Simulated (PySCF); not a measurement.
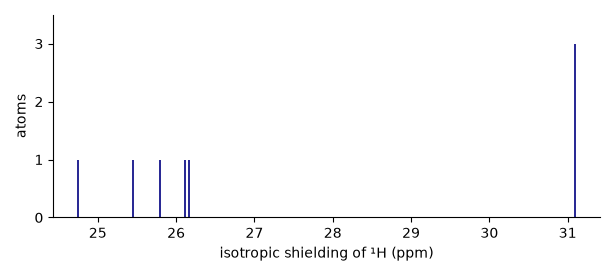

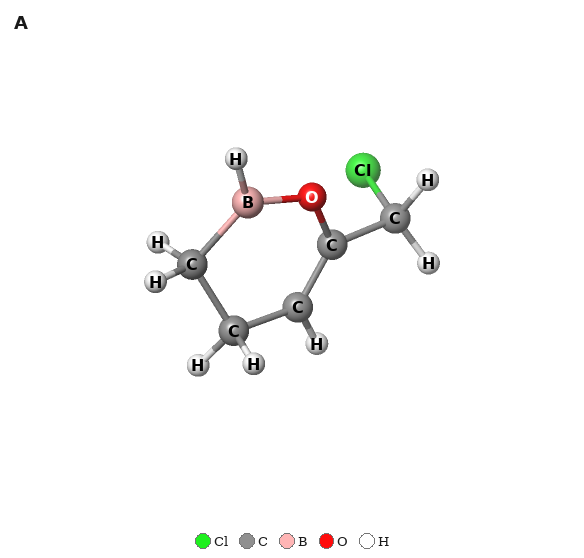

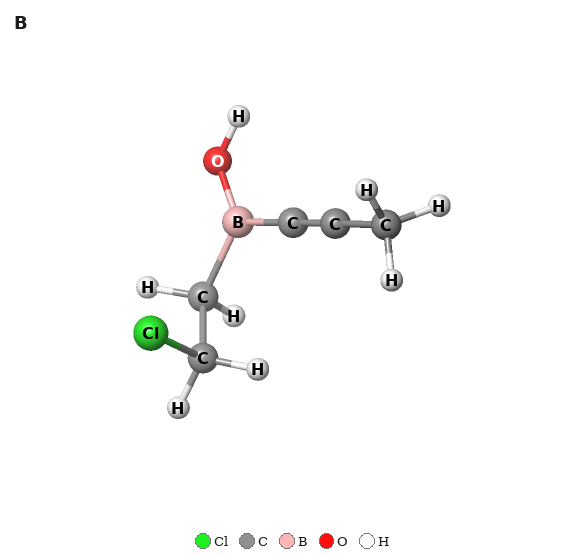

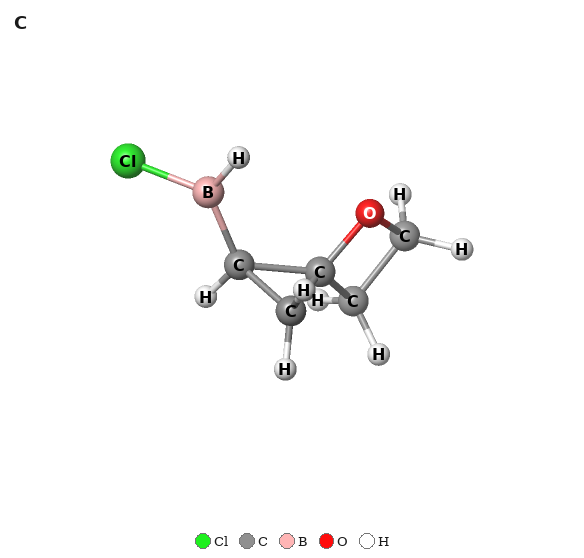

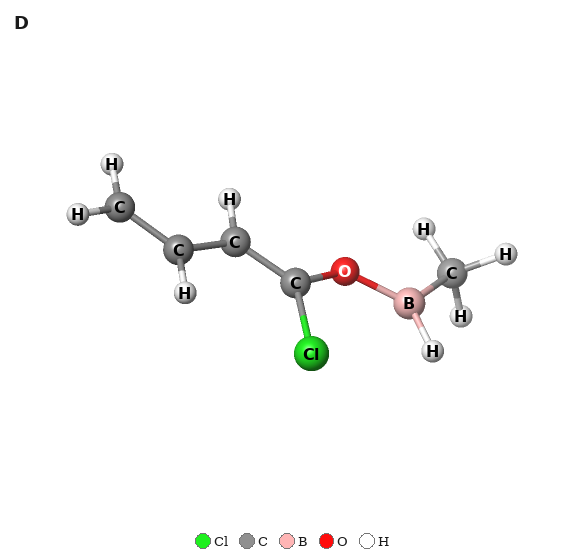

The sticks are computed shieldings of one of the molecules, for one fixed geometry (GFN2-xTB) with near-equal lines merged to their mean. Low shielding means a high chemical shift. Method: GIAO PBE0/pcSseg-1 NMR shielding, non-relativistic, gas phase (PySCF 2.14.0).

**Match the spectrum to a structure.**

D, `C=C/C=C(\Cl)OBC`. Its 8 H atoms give lines at 24.75, 25.45, 25.80, 26.11, 26.16, 31.09 (3 atoms) ppm.

The geometry is semi-empirical. Around B such bond lengths and angles can be off by a tenth of an ångström or more and by several degrees, and values that hang on the shape move with them.

Timing: 4 timed runs behind this (PBE0/pcSseg-1 NMR shielding; inputs of 16 atoms) took 27 to 32 s of wall time each, on one thread of Arm Neoverse V2. The hosts were shared with other jobs, which can slow a run.
